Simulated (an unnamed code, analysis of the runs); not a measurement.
# Scatterers in a linear C chain, part 4 of 5

Which defect blocks the current most, and in which spin?

unnamed code; DFT RPBE, plane waves, PAW; relaxation of a chain's period (the session's first sound run).

So far, transmission at the energy nearest the Fermi level, one spin: step 5 (transmission between the leads, defect one C replaced by Al) 0.468.

## 7. Relaxation of the scattering region, defect one C replaced by Cd

This step: DFT RPBE, plane waves, PAW; relaxation of a junction in a chain, ends held (unnamed code).

System of this step: linear C chain, one C replaced by Cd. The cell holds 16 atoms: 15 C and 1 Cd. Its edges and angles: a = 7.500 Å, b = 7.500 Å, c = 21.812 Å, α = 90.0°, β = 90.0°, γ = 90.0°. Regions: held atoms, 7 atoms (7 C); free atoms, 9 atoms (8 C and 1 Cd). Vacuum lies along a and b. The structure's axis is c.

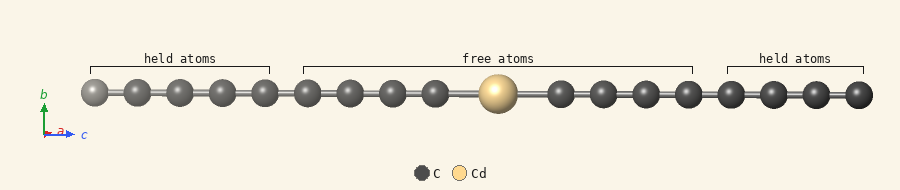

The cell of this step (carbon dark grey, cadmium orange). Some periodic images of atoms are drawn too.

9 atoms at the defect are free to relax, while 7 stay where the perfect chain has them, so that the ends still repeat as a lead.

input.yaml reads:

```yaml
crystal:
  lattice:
    - [7.5, 0.0, 0.0]
    - [0.0, 7.5, 0.0]
    - [0.0, 0.0, 21.8116434934]
  atoms:
    - { symbol: C, position: [0.5, 0.5, 0.0] }
    - { symbol: C, position: [0.5, 0.5, 0.058992699] }
    - { symbol: C, position: [0.5, 0.5, 0.117985398] }
    - { symbol: C, position: [0.5, 0.5, 0.176978097] }
    - { symbol: C, position: [0.5, 0.5, 0.235970796] }
    - { symbol: C, position: [0.5, 0.5, 0.294963495] }
    - { symbol: C, position: [0.5, 0.5, 0.353956194] }
    - { symbol: C, position: [0.5, 0.5, 0.412948893] }
    - { symbol: Cd, position: [0.5, 0.5, 0.5] }
    - { symbol: C, position: [0.5, 0.5, 0.587051107] }
    - { symbol: C, position: [0.5, 0.5, 0.646043806] }
    - { symbol: C, position: [0.5, 0.5, 0.705036505] }
    - { symbol: C, position: [0.5, 0.5, 0.764029204] }
    - { symbol: C, position: [0.5, 0.5, 0.823021903] }
    - { symbol: C, position: [0.5, 0.5, 0.882014602] }
    - { symbol: C, position: [0.5, 0.5, 0.941007301] }
kpoints:
  mp_grid: { grid: [1, 1, 3] }
scf:
  occupations: { method: fermi_dirac, width: 0.05 }
hamiltonian:
  xc: rpbe
relax:
  constraints: [{ sites: [0, 1, 2, 3, 13, 14, 15] }]
  f_tol: 0.03
  max_steps: 40
```

Run with:

```console
$ dft run input.yaml --threads 4 --pin off --max-ram 8192MiB --backend cpu --events-out ev --progress --plain --runs-dir out
```

Numbers of over 12 decimals in the logs are rounded to 6 here.

Output:

```text
[...]
Crystal: 16 atoms, lattice volume = 1226.905 Å³
Basis set: ecut = 420 eV, 23985 PW (Γ), exchange–correlation on 108×108×300 points (8 copies of the dense FFT grid, shifted against one another)
Bands: 56, of which v1, the nominal top of the filled ones, is band 40 counted from 1 (39 counted from 0)
Symmetry: 16 space group operations
[...]
k-points: 2 of 3
[...]
SCF iter   1: F=—  HF=-12030.489573 eV  |F-HF|=—  |Δ(HF+E_count)|=         —  Δρ=3.02e-3  dr2=1.93e-1  ethr=1.77e-3  ⟨swp⟩=10.0  Hψ=553  notcnv=0  defer=9
[...]
SCF iter   8: F=-12030.461341 eV  HF=-12030.461342 eV  |F-HF|=8.60e-7  |Δ(HF+E_count)|=   1.17e-5  Δρ=1.84e-5  dr2=5.59e-6  ethr=2.81e-8  ⟨swp⟩=4.0  Hψ=339  notcnv=0
SCF 1 converged in 8 iterations: F = -12030.461341 eV  dr2 = 5.59e-6
[...]
relax step   1: F+E_penalty+E_count = -12030.46134147 eV  Δ(F+E_penalty+E_count) = +0.000e0 eV  max|allowed force component| = 4.343e0 eV/Å  Δτ_max = 0.0000 Å  (8 SCF iters, dr2 threshold 2.25e-5 eV, accepted)
[...]
SCF iter   7: F=-12030.767992 eV  HF=-12030.768026 eV  |F-HF|=3.39e-5  |Δ(HF+E_count)|=   5.90e-6  Δρ=4.67e-5  dr2=5.51e-5  ethr=1.25e-7  ⟨swp⟩=3.0  Hψ=381  notcnv=0
SCF 2 converged in 7 iterations: F = -12030.767992 eV  dr2 = 5.51e-5
relax step   2: F+E_penalty+E_count = -12030.76799213 eV  Δ(F+E_penalty+E_count) = -3.067e-1 eV  max|allowed force component| = 1.473e0 eV/Å  Δτ_max = 0.0495 Å  (7 SCF iters, dr2 threshold 1.00e-4 eV, accepted)
SCF iter   1: F=—  HF=-12030.817435 eV  |F-HF|=—  |Δ(HF+E_count)|=         —  Δρ=1.78e-3  dr2=4.04e-2  ethr=1.71e-4  ⟨swp⟩=5.0  Hψ=319  notcnv=0  defer=17
[...]
SCF iter   7: F=-12030.802290 eV  HF=-12030.802302 eV  |F-HF|=1.20e-5  |Δ(HF+E_count)|=   9.77e-6  Δρ=2.44e-5  dr2=1.85e-5  ethr=1.25e-7  ⟨swp⟩=3.0  Hψ=345  notcnv=0
SCF 3 converged in 7 iterations: F = -12030.802290 eV  dr2 = 1.85e-5
relax step   3: F+E_penalty+E_count = -12030.80229030 eV  Δ(F+E_penalty+E_count) = -3.430e-2 eV  max|allowed force component| = 1.384e-1 eV/Å  Δτ_max = 0.0131 Å  (7 SCF iters, dr2 threshold 1.00e-4 eV, accepted)
[...]
relax step   4: F+E_penalty+E_count = -12030.80265299 eV  Δ(F+E_penalty+E_count) = -3.627e-4 eV  max|allowed force component| = 9.466e-3 eV/Å  Δτ_max = 0.0015 Å  (5 SCF iters, dr2 threshold 1.20e-6 eV, accepted)
[...]
SCF iter   5: F=-12030.802654 eV  HF=-12030.802654 eV  |F-HF|=5.26e-9  |Δ(HF+E_count)|=   6.95e-9  Δρ=9.44e-7  dr2=1.22e-8  ethr=1.25e-10  ⟨swp⟩=4.0  Hψ=334  notcnv=0
SCF 5 converged in 5 iterations: F = -12030.802654 eV  dr2 = 1.22e-8
relax step   5: F+E_penalty+E_count = -12030.80265366 eV  Δ(F+E_penalty+E_count) = -6.743e-7 eV  max|allowed force component| = 9.480e-3 eV/Å  Δτ_max = 0.0000 Å  (5 SCF iters, accepted)
SCF converged after 5 iterations
Free energy (F): -12030.802654 eV
[...]
Internal energy: -12030.708920 eV  (E = F + TS)
E sigma→0 (E₀):  -12030.755787 eV
Entropy (-TS):   -0.093734 eV (-5.858 meV/atom)
Fermi energy:    -3.335277 eV
[...]
--- Forces (eV/Å), atoms counted from 1 ---
  atom   1  C      0.00000000    -0.00000000     0.00000000
  atom   2  C      0.00000000     0.00000000    -0.55888753
  atom   3  C      0.00000000     0.00000000     1.19943146
  atom   4  C     -0.00000000     0.00000000    -1.96099150
  atom   5  C      0.00000000     0.00000000     0.00194907
  atom   6  C      0.00000000     0.00000000     0.00308768
  atom   7  C      0.00000000     0.00000000     0.00513190
  atom   8  C      0.00000000     0.00000000    -0.00948020
  atom   9  Cd     0.00000000    -0.00000000     0.00000000
  atom  10  C      0.00000000     0.00000000     0.00948020
  atom  11  C      0.00000000     0.00000000    -0.00513190
  atom  12  C      0.00000000     0.00000000    -0.00308768
  atom  13  C      0.00000000     0.00000000    -0.00194907
  atom  14  C      0.00000000     0.00000000     1.96099150
  atom  15  C      0.00000000     0.00000000    -1.19943146
  atom  16  C      0.00000000     0.00000000     0.55888753
  max |Σ_I F_I| component: 2.34e-28 eV/Å
--- Relaxed structure (5 steps of the walk, 5 accepted, 0 SCFs on fresh bases) ---
  F+E_penalty+E_count = -12030.80265366 eV   max|allowed force component| = 9.480e-3 eV/Å
  atoms:
    - { symbol: C, position: [0.5, 0.5, 0.0] }
    - { symbol: C, position: [0.5, 0.5, 0.058993] }
    - { symbol: C, position: [0.5, 0.5, 0.117985] }
    - { symbol: C, position: [0.5, 0.5, 0.176978] }
    - { symbol: C, position: [0.5, 0.5, 0.236054] }
    - { symbol: C, position: [0.5, 0.5, 0.293300] }
    - { symbol: C, position: [0.5, 0.5, 0.353373] }
    - { symbol: C, position: [0.5, 0.5, 0.410148] }
    - { symbol: Cd, position: [0.5, 0.5, 0.500000] }
    - { symbol: C, position: [0.5, 0.5, 0.589852] }
    - { symbol: C, position: [0.5, 0.5, 0.646627] }
    - { symbol: C, position: [0.5, 0.5, 0.706700] }
    - { symbol: C, position: [0.5, 0.5, 0.763946] }
    - { symbol: C, position: [0.5, 0.5, 0.823022] }
    - { symbol: C, position: [0.5, 0.5, 0.882015] }
    - { symbol: C, position: [0.5, 0.5, 0.941007] }
```

Elapsed: 13 s, on 4 threads of Arm Neoverse V1, shared host; peak memory 1.2 GiB; 48 s of CPU time.

Step by step:

```
step  energy less that of the first step (eV)  largest force component (eV/Å)
   1                                   0.0000                          4.3430
   2                                  -0.3067                          1.4730
   3                                  -0.3409                          0.1384
   4                                  -0.3413                          0.0095
   5                                  -0.3413                          0.0095
```

The run keeps the 16 symmetry operations that it works with, so distortions that break them were not tested.

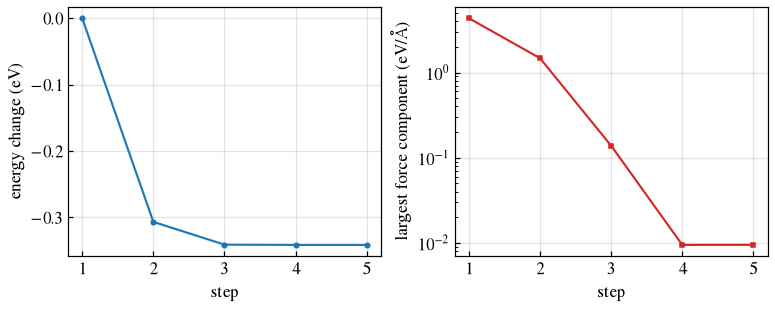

Energy and largest force along the relaxation.

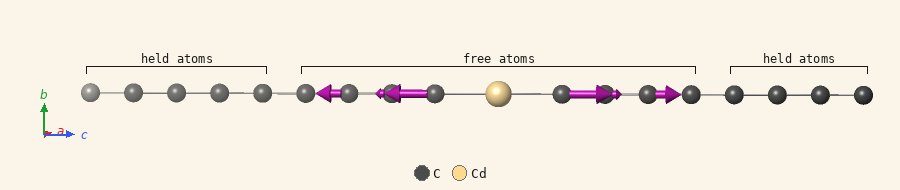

Displacements in the relaxation, exaggerated; the longest in the cell stands for 0.06 Å. Some periodic images of atoms are drawn too.

The atoms that moved most (Å):

```
atom     dx     dy      dz  length
  C8  0.000  0.000  -0.061   0.061
 C10  0.000  0.000   0.061   0.061
  C6  0.000  0.000  -0.036   0.036
 C12  0.000  0.000   0.036   0.036
  C7  0.000  0.000  -0.013   0.013
 C11  0.000  0.000   0.013   0.013
```

This step gave:

| Quantity | Value |
| --- | --- |
| energy at zero smearing | -12030.7558 eV |

The largest force component on a free atom ends at 0.009 eV/Å, under the limit of 0.03. Cd ends nearest to C at 1.96 Å and C at 1.96 Å.

## 8. The open system, defect one C replaced by Cd

This step: DFT RPBE, plane waves, PAW; transmission of a junction in a chain (unnamed code).

The transmission is computed for this geometry in the same way.

input.yaml reads:

```yaml
crystal:
  lattice:
    - [7.5, 0.0, 0.0]
    - [0.0, 7.5, 0.0]
    - [0.0, 0.0, 21.8116434934]
  atoms:
    - { symbol: C, position: [0.5, 0.5, 0.0] }
    - { symbol: C, position: [0.5, 0.5, 0.058992699] }
    - { symbol: C, position: [0.5, 0.5, 0.117985398] }
    - { symbol: C, position: [0.5, 0.5, 0.176978097] }
    - { symbol: C, position: [0.5, 0.5, 0.2360542624] }
    - { symbol: C, position: [0.5, 0.5, 0.2932997054] }
    - { symbol: C, position: [0.5, 0.5, 0.3533732169] }
    - { symbol: C, position: [0.5, 0.5, 0.4101482639] }
    - { symbol: Cd, position: [0.5, 0.5, 0.5] }
    - { symbol: C, position: [0.5, 0.5, 0.5898517361] }
    - { symbol: C, position: [0.5, 0.5, 0.6466267831] }
    - { symbol: C, position: [0.5, 0.5, 0.7067002946] }
    - { symbol: C, position: [0.5, 0.5, 0.7639457376] }
    - { symbol: C, position: [0.5, 0.5, 0.823021903] }
    - { symbol: C, position: [0.5, 0.5, 0.882014602] }
    - { symbol: C, position: [0.5, 0.5, 0.941007301] }
kpoints:
  mp_grid: { grid: [1, 1, 6] }
scf:
  occupations: { method: fermi_dirac, width: 0.05 }
hamiltonian:
  xc: rpbe
output:
  transmission:
    e_range: [-2, 2]
    de: 0.035
    kmesh: [1, 1]
    reduced_basis: true
    leads: [[15, 0]]
  dos: { projected: true, e_range: [-4, 3] }
  write_potential: true
  write_density: true
  volumetric_format: npy
```

Output:

```text
[...]
Crystal: 16 atoms, lattice volume = 1226.905 Å³
Basis set: ecut = 420 eV, 23985 PW (Γ)
Bands: 56, of which v1, the nominal top of the filled ones, is band 40 counted from 1 (39 counted from 0)
Symmetry: 16 space group operations
[...]
k-points: 4 of 6
[...]
SCF iter   1: F=—  HF=-12030.858894 eV  |F-HF|=—  |Δ(HF+E_count)|=         —  Δρ=3.43e-3  dr2=4.04e-1  ethr=1.77e-3  ⟨swp⟩=8.8  Hψ=1088  notcnv=0  defer=20
[...]
SCF iter  13: F=-12030.802365 eV  HF=-12030.802365 eV  |F-HF|=7.73e-9  |Δ(HF+E_count)|=   1.71e-8  Δρ=1.30e-6  dr2=2.94e-8  ethr=1.25e-10  ⟨swp⟩=23.0  Hψ=1396  notcnv=0
SCF 1 converged in 13 iterations: F = -12030.802365 eV  dr2 = 2.94e-8
[...]
transmission: 28 of 168 steps passed
transmission: 56 of 168 steps passed
[...]
transmission: 168 of 168 steps passed
[...]
SCF converged after 13 iterations
Free energy (F): -12030.802365 eV
[...]
Internal energy: -12030.712378 eV  (E = F + TS)
E sigma→0 (E₀):  -12030.757372 eV
Entropy (-TS):   -0.089987 eV (-5.624 meV/atom)
Fermi energy:    -3.321098 eV
[...]
--- Band table (eV) ---
  k-point 0: bands = [... 36 lower, -5.5458, -4.6710, -4.6710, -3.1957, -3.1957, -2.1131, -2.1131, -0.1631, ... 12 higher]
  k-point 1: bands = [... 36 lower, -5.5853, -4.6243, -4.6243, -3.2607, -3.2607, -2.0225, -2.0225, -0.4498, ... 12 higher]
  k-point 2: bands = [... 36 lower, -5.6619, -4.5312, -4.5312, -3.3824, -3.3824, -1.8278, -1.8278, -0.7716, ... 12 higher]
  k-point 3: bands = [... 36 lower, -5.7004, -4.4832, -4.4832, -3.4421, -3.4421, -1.7086, -1.7086, -0.9277, ... 12 higher]
--- Transmission ---
  basis      : 497 plane waves across, 28 finite elements along
  points     : 1, standing for a mesh of 1 x 1
[...]
filled         : 7.7 meV over the level at which it is neutral
    channels       : 2.000000e0 a spin
[...]
junction   : crystal 0 to crystal 0, 0.11 to 20.64 Å
    transmission   : 1.595848e-1 a spin
[...]
conductance    : 2.2032e13 S/m² at 300 K (2.2038e13 on every other energy)
[...]
resistance     : 4.1758e-2 Ω µm² beyond half of each lead's own
```

It took 21 s on 4 threads; peak memory 1.8 GiB; 78 s of CPU time.

Numbers from this step:

```yaml
energy_at_zero_smearing: -12030.7574 eV
transmission_at_the_energy_nearest_the_fermi_level_one_spin: 0.1596
step_of_the_lead_s_hamiltonian: 13.8 meV
conductance_of_the_junction: 0.1599 G₀
```

Transmission, one spin against energy, zero at the Fermi level:

```
energy (eV)  transmission, one spin
     -2.000                   0.131
     -1.510                   0.127
     -0.985                   0.129
     -0.495                   0.139
     -0.005                   0.160
      0.485                   0.198
      1.010                   0.276
      1.500                   0.415
```

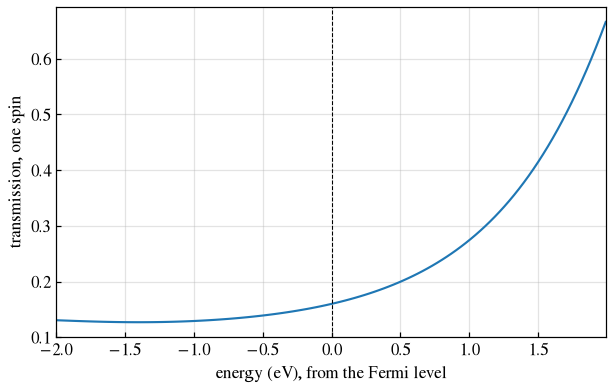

Transmission, one spin, plotted against energy.

The open channels of the lead, one spin stays at 2 for energy from -2 to 1.99 eV.

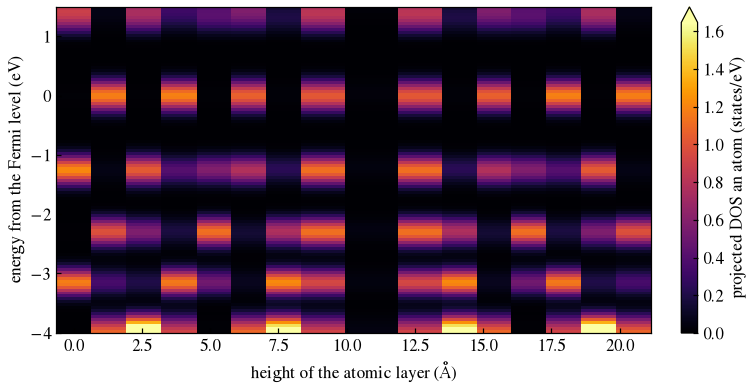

Projected DOS an atom over height of the atomic layer and energy from the Fermi level. Layers: C C C C C C C C Cd C C C C C C C (hydrogen named only where alone); broadened by a Gaussian of 0.15 eV, since few k-points sample the long cell.

The conductance is 0.160 G₀, with 2 channels a spin open in the lead. The lead's Hamiltonian steps by 13.8 meV, which the program lets pass, though it counts in the error estimate.

## 9. Landauer integrals

This step: Landauer integrals over the computed T(E), interpolated linearly between its energies (analysis of the runs above).

This step gave:

| Property | Result |
| --- | --- |
| conductance at 300 K, interpolated from T(E) | 0.1600 G₀ |
| thermopower at 300 K | -2.623 μV/K |
| Lorenz number over L0 | 1.001 |

T(E) held rigid; rough near sharp steps of T(E). Table of conductance at 300 K by shift of the leads' level:

```
shift of the leads' level (eV)  conductance at 300 K (G₀)
                          -1.6                      0.127
                          -1.4                      0.127
                          -1.2                      0.128
                          -1.0                      0.129
                          -0.8                      0.132
                          -0.6                      0.136
                          -0.4                      0.142
                          -0.2                      0.150
                           0.0                      0.160
                           0.2                      0.173
                           0.4                      0.190
                           0.6                      0.211
                           0.8                      0.239
                           1.0                      0.275
                           1.2                      0.321
                           1.4                      0.380
                           1.6                      0.456
```

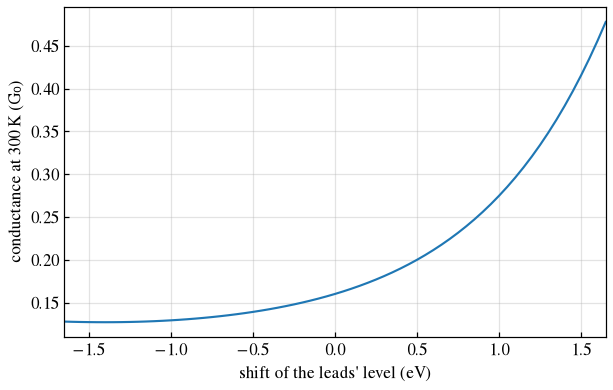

Conductance at 300 K, plotted against shift of the leads' level.

T(E) held rigid; rough near sharp steps of T(E). Table of thermopower at 300 K by shift of the leads' level:

```
shift of the leads' level (eV)  thermopower at 300 K (μV/K)
                          -1.6                        0.270
                          -1.4                      -3.4e-4
                          -1.2                       -0.309
                          -1.0                       -0.637
                          -0.8                       -0.981
                          -0.6                        -1.34
                          -0.4                        -1.74
                          -0.2                        -2.16
                           0.0                        -2.62
                           0.2                        -3.12
                           0.4                        -3.66
                           0.6                        -4.23
                           0.8                        -4.81
                           1.0                        -5.39
                           1.2                        -5.95
                           1.4                        -6.46
                           1.6                        -6.88
```

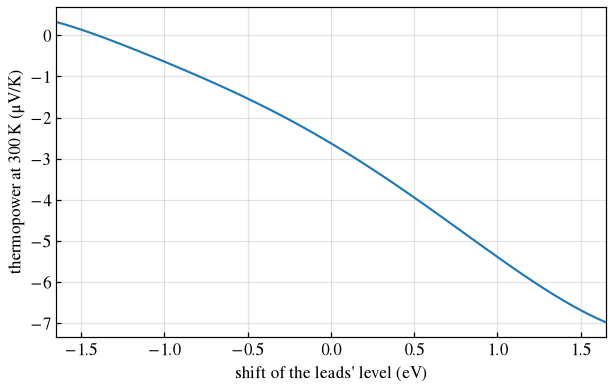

Thermopower at 300 K against shift of the leads' level.

The two levels move by half the bias each and T(E) is held rigid. The current from the zero-bias T(E) by bias:

```
bias (V)  current from the zero-bias T(E) (μA)
   0.000                                     0
   0.100                                  1.24
   0.200                                  2.48
   0.300                                  3.72
   0.400                                  4.97
   0.500                                  6.23
   0.600                                  7.49
   0.700                                  8.76
   0.800                                  10.0
   0.900                                  11.3
   1.000                                  12.6
   1.100                                  14.0
   1.200                                  15.3
   1.300                                  16.6
   1.400                                  18.0
   1.500                                  19.4
   1.600                                  20.9
   1.700                                  22.3
   1.800                                  23.8
   1.900                                  25.3
   2.000                                  26.8
```

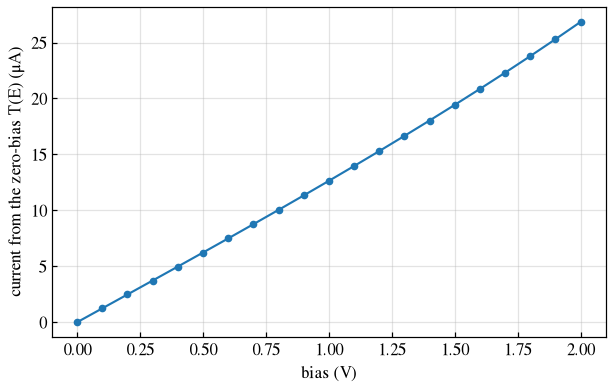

Current from the zero-bias T(E) against bias.

The thermopower is -2.62 μV/K. The Lorenz ratio is 1.00, where the Wiedemann-Franz law gives 1. Moving the level by up to 0.1 eV either way gives -2.9 to -2.4 μV/K.

[end of part 4 of 5]

[Logs are printed without paths, hosts, clocks, repeated set-up lines and the standing remarks that a program may print on its own settings, such as how far it seeks lower states.]

[Hosts, paths, dates, database ids (printed as entryN), source tags and the programs' standing remarks are cut or masked in the printed files.]
